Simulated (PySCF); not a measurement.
## A study: C3H4N2, SMILES `c1cn[nH]c1`

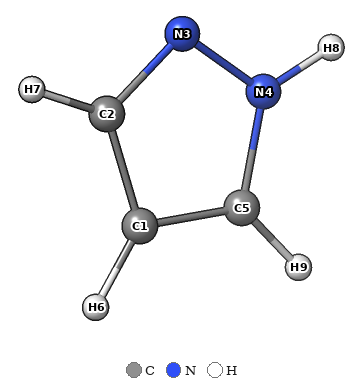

The molecule, with its atoms numbered as below. No frequency check shows the geometry to be a minimum.

Coordinates in Å:

```
C1       0.7221    0.9466    0.0000
C2       1.0839   -0.4094    0.0000
N3       0.0184   -1.1840    0.0000
N4      -1.0238   -0.3595    0.0000
C5      -0.6517    0.9369    0.0000
H6       1.3718    1.7969    0.0000
H7       2.0660   -0.8380    0.0000
H8      -1.9591   -0.7341    0.0000
H9      -1.3668    1.7344    0.0000
```

Part 1: Bonding charge

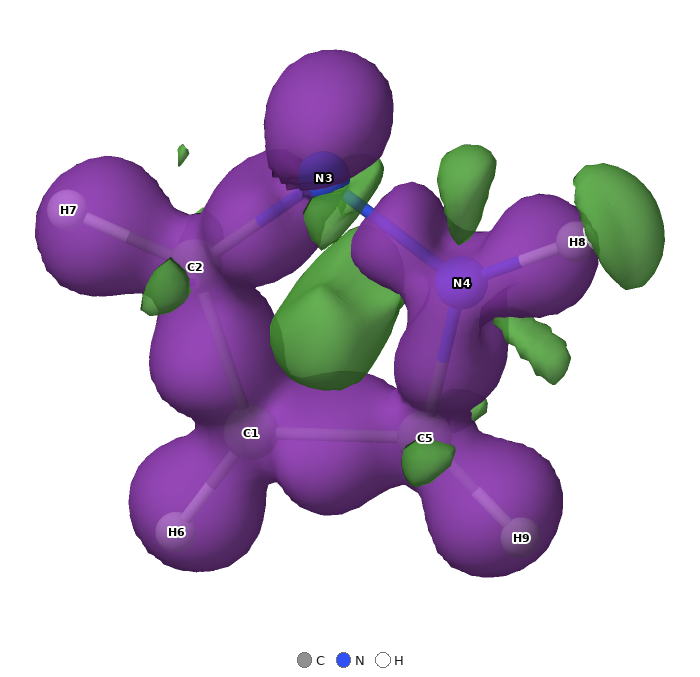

Deformation density (molecule less spherical, spin-averaged free atoms at the same positions), surfaces at ±0.1 e/Å³; purple: gain, green: loss.

PySCF calculation, HF/6-311+G**, gas phase; geometry: GFN2-xTB.

Describe the bonding that the map shows.

Answer. N4–H8: +0.80 e/Å³ at the bond critical point (bond length 1.01 Å). C2–H7: +0.78 e/Å³ at the bond critical point (bond length 1.07 Å). C5–H9: +0.77 e/Å³ at the bond critical point (bond length 1.07 Å). C1–C5: +0.74 e/Å³ at the bond critical point (bond length 1.37 Å). C1–H6: +0.74 e/Å³ at the bond critical point (bond length 1.07 Å). C1–C2: +0.73 e/Å³ at the bond critical point (bond length 1.40 Å). C2–N3: +0.58 e/Å³ at the bond critical point (bond length 1.32 Å). N3–N4: +0.53 e/Å³ at the bond critical point (bond length 1.33 Å). N4–C5: +0.39 e/Å³ at the bond critical point (bond length 1.35 Å). In all, 2.4 electrons gather in the regions of gain relative to the promolecule.

Where do the Hirshfeld charges lie?

Answer. The highest Hirshfeld charge is on H8 (+0.18 e), the lowest on N3 (−0.20 e).

```csv
atom,charge (e)
C1,−0.12
C2,−0.01
N3,−0.20
N4,−0.06
C5,0.00
H6,+0.06
H7,+0.07
H8,+0.18
H9,+0.07
```

Part 2: Bond critical points

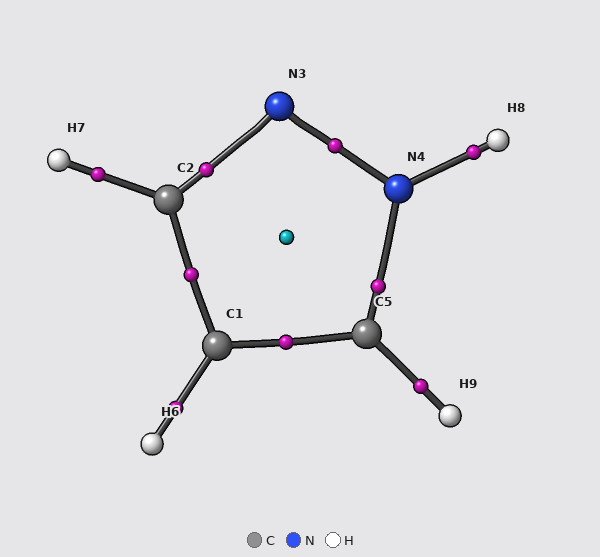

Molecular graph of the electron density (QTAIM): bond paths, bond critical points (magenta), ring points (cyan, if any); weak paths are dashed.

How many critical points of each kind are there, and does the count close?

Answer. 9 nuclei, 9 bond, 1 ring and 0 cage critical points: 9 − 9 + 1 − 0 = 1, as the Poincaré–Hopf relation requires.

Give the properties at the bond critical points.

Answer.
```tsv
bond	length (Å)	ρ (a.u.)	∇²ρ (a.u.)	ε	H (a.u.)
N3–N4	1.329	0.396	−0.99	0.14	−0.452
C2–N3	1.317	0.354	−0.54	0.21	−0.573
N4–H8	1.008	0.349	−1.98	0.05	−0.537
C1–C5	1.374	0.327	−1.02	0.35	−0.375
N4–C5	1.349	0.318	−0.36	0.12	−0.490
C1–C2	1.403	0.313	−0.95	0.24	−0.334
C2–H7	1.072	0.297	−1.13	0.03	−0.316
C5–H9	1.071	0.296	−1.13	0.03	−0.314
C1–H6	1.070	0.292	−1.09	0.03	−0.309
```

What kind of interaction is C1–C2?

Answer. Shared-shell (covalent): ρ = 0.313, ∇²ρ = −0.95, H = −0.334 a.u. Its ellipticity of 0.24 shows that the density isn't cylindrical about the bond.

Part 3: Local ionisation energy

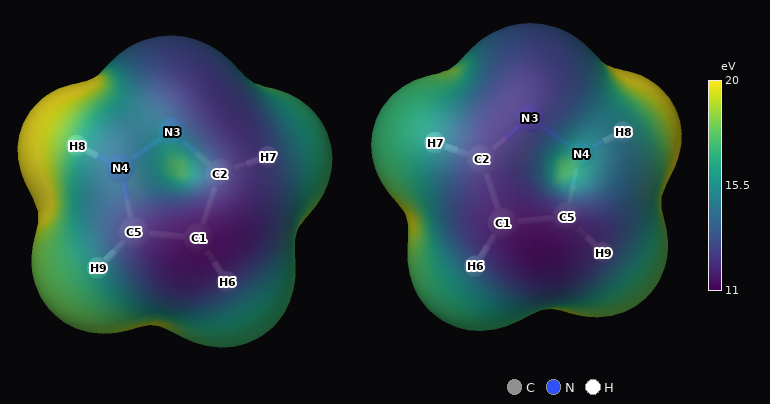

Average local ionisation energy on the surface of electron density 0.001 a.u. (back view left, front view right).

Where are the most loosely bound electrons on this surface?

Answer. The lowest value is 11.1 eV, off the molecular plane, over C1 (2.1 Å), and at like points elsewhere. For comparison, the highest occupied orbital lies at −9.5 eV.

What volume does the surface enclose, and what is the dipole moment?

Answer. About 92 Å³; the dipole moment is 2.5 D.

Part 4: Excited states

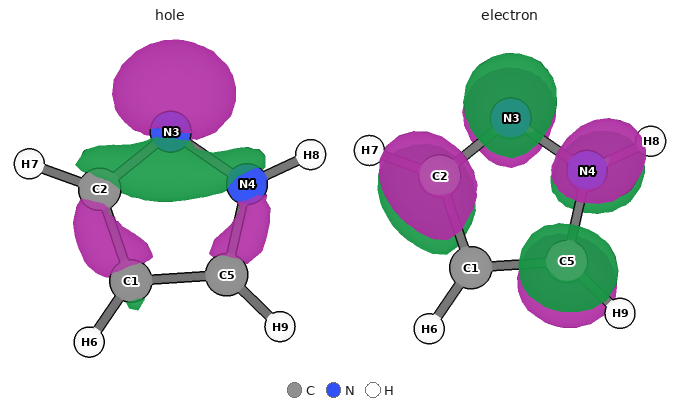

Leading natural transition orbital pair of S₁ (full linear response singlet states); the surfaces enclose about 78 % of each orbital's density.

Level of theory: ωB97X/6-311G** (PySCF), at a geometry from GFN2-xTB. Without diffuse functions Rydberg states are missing, so the states' numbers hold for this basis only.

Characterise the state.

Answer. 7.14 eV (174 nm), f = 0.007, n → π*; the leading pair carries 100 %; hole on N3 (67 %), C2 (10 %) and N4 (8 %), electron on N3 (30 %), C2 (19 %) and N4 (19 %); their centroids lie 0.8 Å apart; S₂ lies within 0.1 eV of it. In canonical orbitals it is mainly HOMO−2 → LUMO (92 %). The HOMO–LUMO gap is 12.36 eV.

Of two timed runs behind this (inputs of 9 atoms), the shorter took 1.9 s of wall time and the longer 4.9 min, on one thread of Intel Xeon Platinum 8259CL (Skylake/Cascade Lake). The hosts were shared with other jobs, which can slow a run.
